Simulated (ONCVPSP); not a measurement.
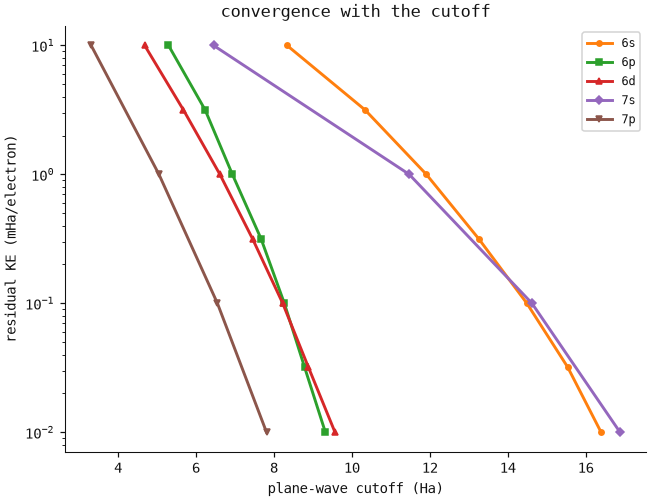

Residual kinetic energy of the pseudo-waves (the first of each channel, and further valence shells) beyond the plane-wave cutoff, as the generator prints it.

Input of ONCVPSP 4.0.1:

```
# ATOM AND REFERENCE CONFIGURATION
# atsym  z   nc   nv     iexc    psfile
  Fm 100.00   14    5  -116133      upf
#
#   n    l    f
    1    0    2.00
    2    0    2.00
    2    1    6.00
    3    0    2.00
    3    1    6.00
    3    2   10.00
    4    0    2.00
    4    1    6.00
    4    2   10.00
    4    3   14.00
    5    0    2.00
    5    1    6.00
    5    2   10.00
    5    3   11.00
    6    0    2.00
    6    1    6.00
    6    2    1.00
    7    0    1.75
    7    1    0.25
#
# PSEUDOPOTENTIAL AND OPTIMIZATION
# lmax
    2
#
#   l,   rc,      ep,       ncon, nbas, qcut
    0    2.25    0.00    4    8    6.30
    1    2.55    0.00    4    8    5.00
    2    3.05    0.00    3    8    5.00
#
# LOCAL POTENTIAL
# lloc, lpopt,  rc(5),   dvloc0
    4    3    1.60    6.00
#
# VANDERBILT-KLEINMAN-BYLANDER PROJECTORs
# l, nproj, debl
    0    2    2.70
    1    2    2.80
    2    2    3.00
#
# MODEL CORE CHARGE
# icmod, fcfact, rcfact
    2    0.15    1.10
#
# LOG DERIVATIVE ANALYSIS
# epsh1, epsh2, depsh
   -4.00    5.00    0.02
#
# OUTPUT GRID
# rlmax, drl
    6.00    0.01
#
# TEST CONFIGURATIONS
# ncnf
    4
# nvcnf
#   n    l    f
    5
    6    0    2.00
    6    1    6.00
    6    2    1.00
    7    0    2.00
    7    1    0.00
#
    5
    6    0    2.00
    6    1    6.00
    6    2    1.00
    7    0    1.00
    7    1    0.00
#
    5
    6    0    2.00
    6    1    6.00
    6    2    1.00
    7    0    0.00
    7    1    0.00
#
    5
    6    0    2.00
    6    1    5.00
    6    2    1.00
    7    0    2.00
    7    1    0.00
#
```

Run as:
```bash
oncvpsp.x < Fm.dat > Fm.out
```

Functional and relativity: PBEsol, scalar-relativistic.

Question: Read the cutoffs for an error of 1 mHa per electron.

Answer: 6s: 12 Ha; 7s: 11 Ha; 6p: 6.9 Ha; 6d: 6.6 Ha; 7p: 5.0 Ha.

Question: Which cutoffs does the potential need for its occupied states?

Answer: 12 Ha for 1 mHa and 15 Ha for 0.1 mHa per electron. The first is set by 6s.

The ONCVPSP run behind this took 8.2 s of wall time on one thread (processor not recorded).
